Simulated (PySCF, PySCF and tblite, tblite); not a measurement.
# C₅H₉NS: a path driven as rotation about a bond, and NMR exchange, part 2 of 2

PySCF and tblite. Atoms count from 0.

## 9. Kinetics and line shapes

Job settings and geometry (Å):

```
{"job": {"smiles": "CC(=S)C=C(C)N", "charge": 0, "mult": 1, "motion": "rotation", "what": "push-pull alkene", "atoms": [4, 3], "drives": [{"terms": [["t", [5, 4, 3, 1], 0.25], ["t", [5, 4, 3, 10], 0.25], ["t", [6, 4, 3, 1], 0.25], ["t", [6, 4, 3, 10], 0.25]], "by": 180, "n": 12}], "study": "path", "level": {"kind": "nmr", "xc": "PBE0", "basis": "pcSseg-1"}, "fields": [60, 270, 600], "first": 3, "seed": 861, "kind": "path"}, "charge": 0, "multiplicity": 1}
C     -2.027944    -0.318841     0.508912
C     -1.304973    -0.792111    -0.711433
S     -2.146123    -1.689544    -1.819556
C      0.058092    -0.518861    -0.969911
C      0.991971     0.171160    -0.251925
C      0.779821     0.841267     1.067801
N      2.241731     0.308061    -0.767337
H     -2.023132     0.768719     0.567491
H     -3.059927    -0.659124     0.467298
H     -1.567939    -0.715633     1.412910
H      0.405544    -0.939738    -1.906709
H      1.696735     1.323006     1.401306
H      0.003171     1.598656     0.995369
H      0.476480     0.118819     1.822079
H      2.482180    -0.178577    -1.613128
H      2.986713     0.691684    -0.214580
```

The program printed:

```text
stationary points (kcal/mol above the start)
  n  kind          group   xTB      DFT    lowest mode
  0  minimum      C1       0.00     0.00      51.8
  1  saddle       C1      31.92    35.24    -621.1
  2  minimum      C1      -0.40    -1.87      48.9

GFN2-xTB energies: T/K, barrier G, reaction G (kcal/mol), k forward, k back (1/s)
 150.00    30.12    -0.39   4.03e-32   1.08e-32
 200.00    30.16    -0.38   4.65e-21   1.78e-21
 250.00    30.20    -0.37   2.09e-14   9.98e-15
 298.15    30.24    -0.35   4.25e-10   2.34e-10
 350.00    30.29    -0.33   8.89e-07   5.49e-07
 400.00    30.35    -0.32   0.000219   0.000147
 500.00    30.47    -0.28      0.502       0.38

PBE0/pcSseg-1 + D3(BJ) energies: T/K, barrier G, reaction G (kcal/mol), k forward, k back (1/s)
 150.00    33.45    -1.86   5.77e-37   1.11e-39
 200.00    33.48    -1.85   1.08e-24   1.02e-26
 250.00    33.52    -1.84    2.6e-17   6.41e-19
 298.15    33.56    -1.82   1.55e-12   7.15e-14
 350.00    33.62    -1.81   7.47e-09   5.56e-10
 400.00    33.67    -1.79   3.35e-06   3.53e-07
 500.00    33.79    -1.75     0.0177    0.00304
```

Barriers by level (kcal/mol; entropies in cal/(mol K)). Zero-point and thermal terms come from xTB in every row. ΔG‡ leaves symmetry out; the rate counts one path; effective ΔG‡, where given, is the barrier that would give that rate by Eyring's equation alone:

| level | ΔE‡ | with zero-point | ΔH‡ | ΔS‡ | ΔG‡ (298 K) | ΔE of reaction | k at 298 K (1/s) | effective ΔG‡ |
| --- | --- | --- | --- | --- | --- | --- | --- | --- |
| GFN2-xTB | 31.92 | 30.08 | 29.91 | -1.1 | 30.24 | -0.40 | 4.2e-10 | 30.24 |
| PBE0/pcSseg-1 + D3(BJ) | 35.24 | 33.41 | 33.24 | -1.1 | 33.56 | -1.87 | 1.6e-12 | 33.56 |

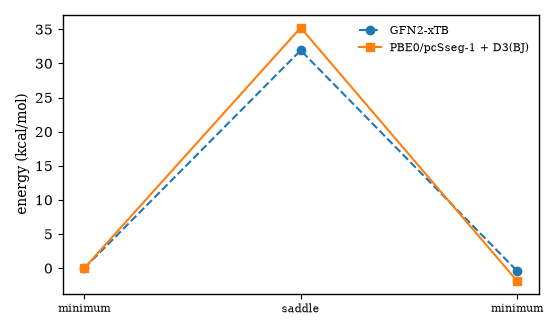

The xTB stationary points, at both levels.

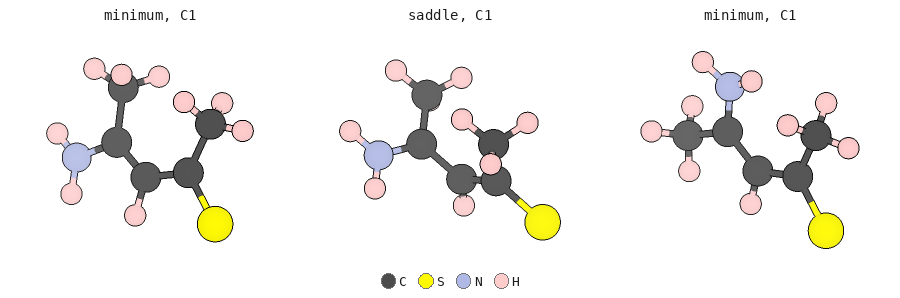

The stationary points in order.

Sites that the driver pairs across this motion, and where their lines would merge (no couplings; faster rotations, inversion at nitrogen or exchange between molecules can average them sooner):

| nucleus | sites: shielding (ppm) | proton frequency (MHz) | spread (Hz) | coalescence (K) | lines at 298 K |
| --- | --- | --- | --- | --- | --- |
| ¹H | H14: 27.78; H14 (end): 26.77 | 600 | 604 | 739 | – |
| ¹H | H15: 28.25; H15 (end): 27.47 | 600 | 469 | 732 | – |
| ¹³C | C5: 164.0; C5 (end): 161.2 | 600 | 427 | 729 | – |
| ¹³C | C4: 36.7; C4 (end): 39.1 | 600 | 368 | 724 | – |
| ¹⁵N | N6: 163.9; N6 (end): 160.5 | 600 | 209 | 707 | – |
| ¹³C | C3: 64.4; C3 (end): 65.7 | 600 | 197 | 706 | – |
| ¹H | H10: 24.73; H10 (end): 25.03 | 600 | 183 | 703 | – |
| ¹H | H11, H12, H13: 29.45; H11, H12, H13 (end): 29.73 | 600 | 166 | 701 | – |

Rows that set an atom against itself at the end compare its shielding in the two forms.

## 10. Shieldings, start: PBE0/IGLO-II

Job settings and geometry (Å):

```
{"job": {"kind": "nmr", "xc": "PBE0", "basis": "IGLO-II", "pop": false}, "charge": 0, "multiplicity": 1}
C     -2.027944    -0.318841     0.508912
C     -1.304973    -0.792111    -0.711433
S     -2.146123    -1.689544    -1.819556
C      0.058092    -0.518861    -0.969911
C      0.991971     0.171160    -0.251925
C      0.779821     0.841267     1.067801
N      2.241731     0.308061    -0.767337
H     -2.023132     0.768719     0.567491
H     -3.059927    -0.659124     0.467298
H     -1.567939    -0.715633     1.412910
H      0.405544    -0.939738    -1.906709
H      1.696735     1.323006     1.401306
H      0.003171     1.598656     0.995369
H      0.476480     0.118819     1.822079
H      2.482180    -0.178577    -1.613128
H      2.986713     0.691684    -0.214580
```

The program printed:

```text
coarse grid: 13696 points
cycle   1  E = -648.3858181387  dE =  9.246e-01  |g| = 5.018e-01  |ddm| = 3.308e+00
cycle   2  E = -648.2636634048  dE =  1.222e-01  |g| = 7.950e-01  |ddm| = 1.839e+00
cycle   3  E = -648.4554679739  dE = -1.918e-01  |g| = 2.296e-01  |ddm| = 1.299e+00
cycle   4  E = -648.4685743789  dE = -1.311e-02  |g| = 6.019e-02  |ddm| = 2.586e-01
cycle   5  E = -648.4695371641  dE = -9.628e-04  |g| = 1.883e-02  |ddm| = 8.922e-02
cycle   6  E = -648.4696240528  dE = -8.689e-05  |g| = 8.496e-03  |ddm| = 2.591e-02
cycle   7  E = -648.4696404251  dE = -1.637e-05  |g| = 2.752e-03  |ddm| = 8.535e-03
cycle   8  E = -648.4696423000  dE = -1.875e-06  |g| = 5.918e-04  |ddm| = 2.982e-03
final grid: 127128 points
cycle   9  E = -648.4679132243  dE = -8.949e-05  |g| = 1.233e-02  |ddm| = 4.505e-02
cycle  10  E = -648.4678217155  dE =  9.151e-05  |g| = 2.119e-02  |ddm| = 3.147e-02
cycle  11  E = -648.4679462852  dE = -1.246e-04  |g| = 3.163e-03  |ddm| = 2.572e-02
cycle  12  E = -648.4679493038  dE = -3.019e-06  |g| = 4.565e-04  |ddm| = 3.830e-03
cycle  13  E = -648.4679493430  dE = -3.924e-08  |g| = 1.501e-04  |ddm| = 4.532e-04
cycle  14  E = -648.4679493469  dE = -3.843e-09  |g| = 8.238e-05  |ddm| = 1.686e-04
cycle  15  E = -648.4679493484  dE = -1.562e-09  |g| = 2.122e-05  |ddm| = 7.854e-05
cycle  16  E = -648.4679493485  dE = -1.071e-10  |g| = 5.120e-06  |ddm| = 2.003e-05
converged SCF energy = -648.4679493485

GIAO shielding tensors (ppm)
atom      isotropic    diamagn.    paramagn.     s11        s22        s33       span
  0 C      150.856     245.391     -94.535    131.578    142.498    178.492     46.915
  1 C      -44.965     242.763    -287.728   -196.605    -90.330    152.038    348.643
  2 S     -325.242    1059.239   -1384.481  -1204.979   -162.536    391.789   1596.768
  3 C       67.376     248.538    -181.162     -6.117     91.955    116.290    122.407
  4 C       39.841     253.709    -213.868    -47.145     22.708    143.960    191.105
  5 C      166.429     245.552     -79.123    155.969    159.973    183.344     27.374
  6 N      167.409     316.201    -148.792    124.726    148.713    228.788    104.062
  7 H       29.325      31.055      -1.730     25.341     30.195     32.439      7.098
  8 H       28.727      30.296      -1.569     24.316     29.857     32.007      7.691
  9 H       29.328      31.091      -1.764     25.357     30.209     32.418      7.061
 10 H       25.051      32.712      -7.661     21.124     22.454     31.574     10.450
 11 H       30.840      31.419      -0.578     26.570     30.571     35.380      8.810
 12 H       29.307      30.913      -1.605     25.160     28.688     34.074      8.915
 13 H       29.403      31.044      -1.641     25.335     28.726     34.149      8.814
 14 H       28.318      31.087      -2.769     22.425     26.783     35.746     13.321
 15 H       28.884      31.041      -2.158     23.219     28.142     35.290     12.071
```

Wall time 26 s (1 thread of INTEL XEON PLATINUM 8581C at 2.10GHz, shared host); peak memory 0.9 GiB.

In short: HOMO -5.34 eV, LUMO -1.41 eV; dipole 6.80 D.

## 11. Single-point energy, saddle of leg 1: PBE0/IGLO-II

Job settings and geometry (Å):

```
{"job": {"kind": "sp", "xc": "PBE0", "basis": "IGLO-II", "pop": false}, "charge": 0, "multiplicity": 1}
C     -1.965816     0.032960    -0.102221
C     -1.119200    -1.125874    -0.543738
S     -1.948184    -2.490716    -1.080850
C      0.243278    -1.033599    -0.503467
C      0.953920     0.135774    -0.055749
C      1.320800     0.335019     1.369277
N      1.271363     1.084738    -0.934408
H     -1.355710     0.882397     0.209071
H     -2.620865     0.340001    -0.916321
H     -2.603091    -0.274810     0.725705
H      0.840843    -1.872106    -0.820677
H      2.100316    -0.378664     1.641719
H      1.680222     1.343254     1.567695
H      0.464315     0.115972     2.004839
H      1.015568     0.960923    -1.902332
H      1.722240     1.944733    -0.658543
```

The program printed:

```text
coarse grid: 13696 points
cycle   1  E = -648.2993022512  dE =  9.663e-01  |g| = 5.707e-01  |ddm| = 3.218e+00
cycle   2  E = -646.3029652163  dE =  1.996e+00  |g| = 2.146e+00  |ddm| = 4.297e+00
cycle   3  E = -648.3741157152  dE = -2.071e+00  |g| = 3.558e-01  |ddm| = 4.023e+00
cycle   4  E = -648.4100082279  dE = -3.589e-02  |g| = 1.069e-01  |ddm| = 4.783e-01
cycle   5  E = -648.4120668305  dE = -2.059e-03  |g| = 6.267e-02  |ddm| = 1.679e-01
cycle   6  E = -648.4129942022  dE = -9.274e-04  |g| = 1.903e-02  |ddm| = 8.105e-02
cycle   7  E = -648.4130690002  dE = -7.480e-05  |g| = 8.430e-03  |ddm| = 2.024e-02
cycle   8  E = -648.4130867506  dE = -1.775e-05  |g| = 3.131e-03  |ddm| = 8.586e-03
cycle   9  E = -648.4130903443  dE = -3.594e-06  |g| = 1.076e-03  |ddm| = 6.700e-03
final grid: 127128 points
cycle  10  E = -648.4100687652  dE = -6.499e-05  |g| = 1.238e-02  |ddm| = 3.947e-02
cycle  11  E = -648.4099416815  dE =  1.271e-04  |g| = 2.316e-02  |ddm| = 4.711e-02
cycle  12  E = -648.4101017455  dE = -1.601e-04  |g| = 3.830e-03  |ddm| = 4.053e-02
cycle  13  E = -648.4101064439  dE = -4.698e-06  |g| = 7.636e-04  |ddm| = 6.213e-03
cycle  14  E = -648.4101065698  dE = -1.259e-07  |g| = 2.820e-04  |ddm| = 9.384e-04
cycle  15  E = -648.4101065873  dE = -1.754e-08  |g| = 7.613e-05  |ddm| = 2.654e-04
cycle  16  E = -648.4101065895  dE = -2.130e-09  |g| = 2.127e-05  |ddm| = 1.578e-04
cycle  17  E = -648.4101065897  dE = -2.079e-10  |g| = 1.106e-05  |ddm| = 5.509e-05
converged SCF energy = -648.4101065897
```

It took 13 s on 1 thread of INTEL XEON PLATINUM 8581C at 2.10GHz, shared host; peak memory 0.69 GiB.

In short: HOMO -4.26 eV, LUMO -2.56 eV; dipole 11.36 D.

## 12. Shieldings, end: PBE0/IGLO-II

Job settings and geometry (Å):

```
{"job": {"kind": "nmr", "xc": "PBE0", "basis": "IGLO-II", "pop": false}, "charge": 0, "multiplicity": 1}
C     -2.071850    -0.000022    -0.945165
C     -1.236941    -1.125895    -0.413752
S     -1.846457    -2.660197    -0.514128
C      0.038127    -0.938942     0.173149
C      0.786590     0.188061     0.348910
C      2.121843     0.108252     1.026016
N      0.431430     1.445144    -0.014354
H     -2.247677     0.751974    -0.174938
H     -1.590644     0.463999    -1.808674
H     -3.033444    -0.391102    -1.270288
H      0.479551    -1.856770     0.534981
H      2.328625    -0.899623     1.369195
H      2.910921     0.409468     0.336384
H      2.147820     0.781912     1.882096
H     -0.371954     1.603073    -0.592852
H      1.114612     2.178581     0.053151
```

The program printed:

```text
coarse grid: 13696 points
cycle   1  E = -648.3936373033  dE =  9.179e-01  |g| = 5.003e-01  |ddm| = 3.266e+00
cycle   2  E = -648.2787418099  dE =  1.149e-01  |g| = 7.812e-01  |ddm| = 1.719e+00
cycle   3  E = -648.4603242653  dE = -1.816e-01  |g| = 2.279e-01  |ddm| = 1.230e+00
cycle   4  E = -648.4733835866  dE = -1.306e-02  |g| = 5.943e-02  |ddm| = 2.624e-01
cycle   5  E = -648.4743173524  dE = -9.338e-04  |g| = 1.870e-02  |ddm| = 8.766e-02
cycle   6  E = -648.4744018557  dE = -8.450e-05  |g| = 7.675e-03  |ddm| = 2.363e-02
cycle   7  E = -648.4744151277  dE = -1.327e-05  |g| = 2.614e-03  |ddm| = 7.861e-03
cycle   8  E = -648.4744168530  dE = -1.725e-06  |g| = 5.337e-04  |ddm| = 2.738e-03
final grid: 127128 points
cycle   9  E = -648.4717392708  dE = -6.968e-05  |g| = 1.206e-02  |ddm| = 3.525e-02
cycle  10  E = -648.4716445046  dE =  9.477e-05  |g| = 2.127e-02  |ddm| = 3.145e-02
cycle  11  E = -648.4717709343  dE = -1.264e-04  |g| = 2.995e-03  |ddm| = 2.577e-02
cycle  12  E = -648.4717736131  dE = -2.679e-06  |g| = 4.026e-04  |ddm| = 3.451e-03
cycle  13  E = -648.4717736481  dE = -3.495e-08  |g| = 1.059e-04  |ddm| = 4.408e-04
cycle  14  E = -648.4717736502  dE = -2.100e-09  |g| = 6.715e-05  |ddm| = 1.638e-04
cycle  15  E = -648.4717736513  dE = -1.070e-09  |g| = 1.541e-05  |ddm| = 6.325e-05
cycle  16  E = -648.4717736513  dE = -5.593e-11  |g| = 3.750e-06  |ddm| = 1.289e-05
converged SCF energy = -648.4717736513

GIAO shielding tensors (ppm)
atom      isotropic    diamagn.    paramagn.     s11        s22        s33       span
  0 C      151.479     247.784     -96.304    130.488    141.173    182.777     52.289
  1 C      -45.124     242.953    -288.077   -195.647    -89.520    149.795    345.442
  2 S     -366.723    1058.967   -1425.690  -1316.749   -179.840    396.421   1713.170
  3 C       68.498     251.240    -182.742    -13.531    102.547    116.479    130.010
  4 C       42.398     252.145    -209.747    -44.652     28.699    143.146    187.798
  5 C      164.069     244.992     -80.923    138.658    159.231    194.318     55.661
  6 N      164.185     317.921    -153.736     96.579    193.399    202.577    105.998
  7 H       29.281      31.337      -2.057     25.490     30.032     32.319      6.829
  8 H       29.461      31.269      -1.809     25.967     29.794     32.621      6.654
  9 H       28.545      30.435      -1.890     24.129     29.621     31.885      7.756
 10 H       25.347      32.707      -7.360     20.948     23.328     31.764     10.815
 11 H       30.334      29.953       0.381     25.759     29.674     35.570      9.811
 12 H       30.103      29.443       0.660     26.710     28.263     35.336      8.626
 13 H       30.133      29.481       0.651     26.592     28.523     35.284      8.692
 14 H       27.126      33.548      -6.422     19.103     27.889     34.386     15.283
 15 H       27.932      31.951      -4.019     22.859     27.477     33.460     10.601
```

Wall time 24 s (1 thread of INTEL XEON PLATINUM 8581C at 2.10GHz, shared host); peak memory 0.9 GiB.

This run: HOMO -5.48 eV, LUMO -1.57 eV; dipole 6.45 D.

## 13. Second level: PBE0/IGLO-II + D3(BJ)

Job settings and geometry (Å):

```
{"job": {"smiles": "CC(=S)C=C(C)N", "charge": 0, "mult": 1, "motion": "rotation", "what": "push-pull alkene", "atoms": [4, 3], "drives": [{"terms": [["t", [5, 4, 3, 1], 0.25], ["t", [5, 4, 3, 10], 0.25], ["t", [6, 4, 3, 1], 0.25], ["t", [6, 4, 3, 10], 0.25]], "by": 180, "n": 12}], "study": "path", "level": {"kind": "nmr", "xc": "PBE0", "basis": "IGLO-II", "wide": true}, "fields": [60, 270, 600], "first": 3, "seed": 861, "kind": "pathvar"}, "charge": 0, "multiplicity": 1}
C     -2.027944    -0.318841     0.508912
C     -1.304973    -0.792111    -0.711433
S     -2.146123    -1.689544    -1.819556
C      0.058092    -0.518861    -0.969911
C      0.991971     0.171160    -0.251925
C      0.779821     0.841267     1.067801
N      2.241731     0.308061    -0.767337
H     -2.023132     0.768719     0.567491
H     -3.059927    -0.659124     0.467298
H     -1.567939    -0.715633     1.412910
H      0.405544    -0.939738    -1.906709
H      1.696735     1.323006     1.401306
H      0.003171     1.598656     0.995369
H      0.476480     0.118819     1.822079
H      2.482180    -0.178577    -1.613128
H      2.986713     0.691684    -0.214580
```

The program printed:

```text
stationary points (kcal/mol above the start)
  n  kind          group   xTB      DFT    lowest mode
  0  minimum      C1       0.00     0.00      51.8
  1  saddle       C1      31.92    36.26    -621.1
  2  minimum      C1      -0.40    -2.29      48.9

GFN2-xTB energies: T/K, barrier G, reaction G (kcal/mol), k forward, k back (1/s)
 150.00    30.12    -0.39   4.03e-32   1.08e-32
 200.00    30.16    -0.38   4.65e-21   1.78e-21
 250.00    30.20    -0.37   2.09e-14   9.98e-15
 298.15    30.24    -0.35   4.25e-10   2.34e-10
 350.00    30.29    -0.33   8.89e-07   5.49e-07
 400.00    30.35    -0.32   0.000219   0.000147
 500.00    30.47    -0.28      0.502       0.38

PBE0/pcSseg-1 + D3(BJ) energies: T/K, barrier G, reaction G (kcal/mol), k forward, k back (1/s)
 150.00    33.45    -1.86   5.77e-37   1.11e-39
 200.00    33.48    -1.85   1.08e-24   1.02e-26
 250.00    33.52    -1.84    2.6e-17   6.41e-19
 298.15    33.56    -1.82   1.55e-12   7.15e-14
 350.00    33.62    -1.81   7.47e-09   5.56e-10
 400.00    33.67    -1.79   3.35e-06   3.53e-07
 500.00    33.79    -1.75     0.0177    0.00304

PBE0/IGLO-II + D3(BJ) energies: T/K, barrier G, reaction G (kcal/mol), k forward, k back (1/s)
 150.00    34.47    -2.29   1.91e-38   8.85e-42
 200.00    34.50    -2.28   8.39e-26   2.73e-28
 250.00    34.54    -2.26   3.35e-18   3.53e-20
 298.15    34.58    -2.25   2.79e-13   6.29e-15
 350.00    34.63    -2.23   1.73e-09   7.02e-11
 400.00    34.69    -2.21   9.32e-07   5.77e-08
 500.00    34.81    -2.17    0.00636   0.000714
```

Barriers by level (kcal/mol; entropies in cal/(mol K)). Zero-point and thermal terms come from xTB in every row. ΔG‡ leaves symmetry out; the rate counts one path; effective ΔG‡, where given, is the barrier that would give that rate by Eyring's equation alone:

| level | ΔE‡ | with zero-point | ΔH‡ | ΔS‡ | ΔG‡ (298 K) | ΔE of reaction | k at 298 K (1/s) | effective ΔG‡ |
| --- | --- | --- | --- | --- | --- | --- | --- | --- |
| GFN2-xTB | 31.92 | 30.08 | 29.91 | -1.1 | 30.24 | -0.40 | 4.2e-10 | 30.24 |
| PBE0/pcSseg-1 + D3(BJ) | 35.24 | 33.41 | 33.24 | -1.1 | 33.56 | -1.87 | 1.6e-12 | 33.56 |
| PBE0/IGLO-II + D3(BJ) | 36.26 | 34.42 | 34.25 | -1.1 | 34.58 | -2.29 | 2.8e-13 | 34.58 |

## 14. Summary of results

This closing draws on all 2 parts.

| quantity | value |
| --- | --- |
| barrier (PBE0/pcSseg-1 + D3(BJ)) | ΔE‡ 35.2, ΔG‡(298 K) 33.6 kcal/mol |
| barrier (GFN2-xTB) | ΔE‡ 31.9 kcal/mol |
| rate at 298 K | 1.6e-12 s⁻¹ |
| end of the path | -1.9 kcal/mol from the start |
| stages that failed or stayed incomplete | 1 |

DFT puts the top 35.2 kcal/mol above the start (xTB: 31.9); the rate from the DFT barrier is 1.6e-12 s⁻¹ at 298 K. An error of 1.4 kcal/mol changes that rate tenfold. PBE0/IGLO-II + D3(BJ) moves the barrier from 35.2 to 36.3 kcal/mol.

Hardware used for the timed runs behind this: one thread of Intel Xeon Platinum 8581C. The machines were shared with other jobs.
